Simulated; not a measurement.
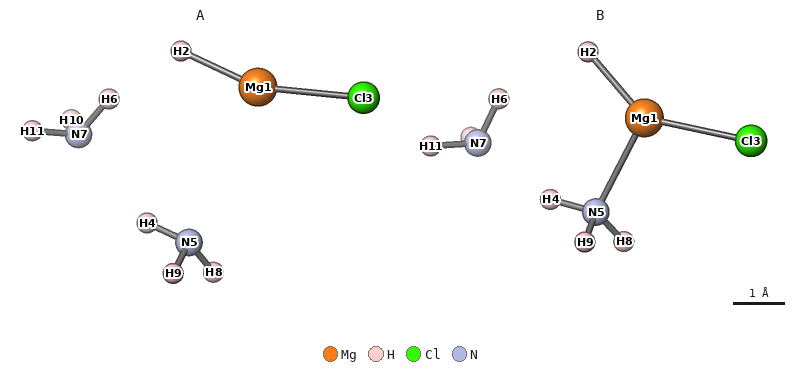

Two geometries of MgN2H7Cl, drawn at one scale. One is the start of a relaxation, the other its converged end. The picture is a ball-and-stick view, seen at a tilt.

Theory: UKS B3LYP/6-31G*. (collinear spin; force threshold 0.03 eV/Å; at most 50 steps)

Q: Which geometry has the lower energy?

A: Structure B is the relaxed one. The run was meant to prepare an end point of a later path (reaction) calculation, from a guessed geometry; whether the relaxed structure still is that end point isn't judged here. Over 12 geometry steps the energy falls by 97.4 kJ/mol. Largest force component: 0.4 eV/Å at the start, 0.0061 eV/Å at the end. The atom that moves furthest after the best rigid fit is Cl3 (0.89 Å). By element the largest moves are Cl 0.89 Å, H 0.67 Å, Mg 0.66 Å, N 0.62 Å. Near-neighbour distances that change, for instance: Mg1–N5 3.401 → 2.152 Å, Mg1–H4 3.607 → 2.646 Å, Mg1–Cl3 2.222 → 2.257 Å, H4–N5 1.021 → 1.043 Å. New bonds form, among them: Mg1–N5 (3.40 → 2.15 Å). Among the angles between lasting bonds that change: H2–Mg1–Cl3 160.1° → 142.8°. The run took 29 s on 2 threads of AMD EPYC 9R14 (Zen 4) (shared host), peak memory 0.24 GiB.
